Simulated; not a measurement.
# Transmission over the surface Brillouin zone: Σ11(113) grain boundary in fcc Pt with P (substitutional)

Electrons pass Σ11(113) grain boundary in fcc Pt with P (substitutional) along the stacking direction (PBE). Each point is one wave vector in the plane, which is kept on the way through; one spin is counted, at the Fermi level. The mesh has 24 × 24 points. Spin–orbit coupling is left out. The cell repeats in the plane, so there is one such atom to every 13 Å².

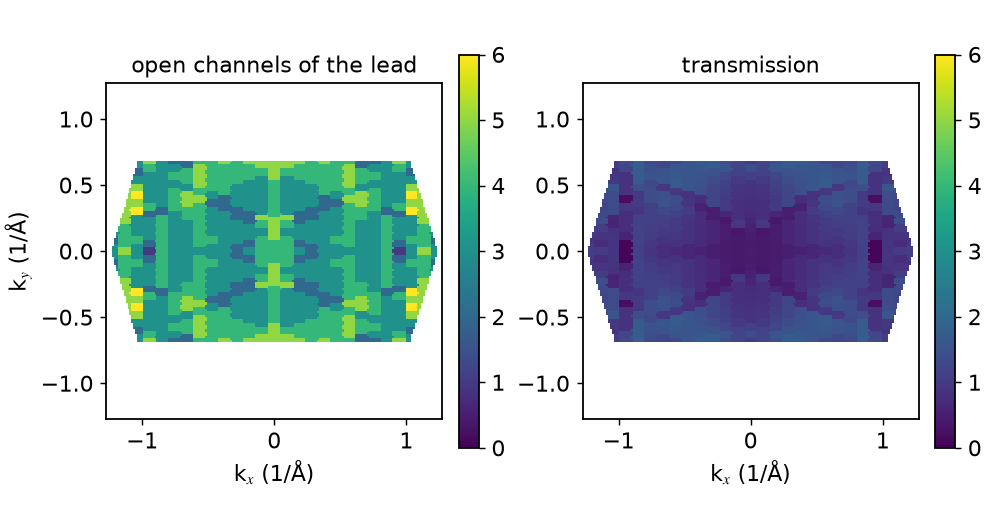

Averaged over the zone the lead offers 3.51 channels a cell and 1.0 pass, 30 %.

Unless a measurement is named, the values are calculated.

Cost of the run (SCF and transmission, PBE, PPt37, 38 atoms, k-mesh 10×10×1, cutoff 420 eV): 20 min of wall time on 4 threads of Arm Neoverse V1, shared host.
